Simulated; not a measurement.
# Layer-resolved density of states of Al(110)-(1x2) missing row

The density of states of Al(110)-(1x2) missing row, projected onto the atoms of each layer (PBEsol, 8 × 20 k-points in the plane). Symbols along the top name the layers, the dashed line is the Fermi level. The brightest or darkest 1 % of values share one colour.

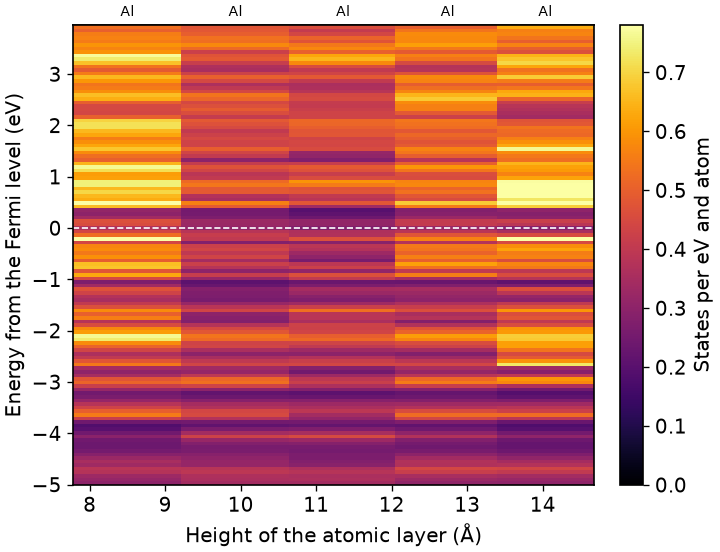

Within 1 eV of the Fermi level the lowest layer holds 0.56 states per eV and atom, the topmost 0.56 and the middle one 0.37. Rows are missing on the upper face alone.

Values given without a source come from calculations.

Cost of the run (SCF and DOS, PBEsol, Al, 9 atoms, k-mesh 8×20×1, cutoff 420 eV): 2.3 min of wall time on 2 threads of Arm Neoverse N1, shared host.
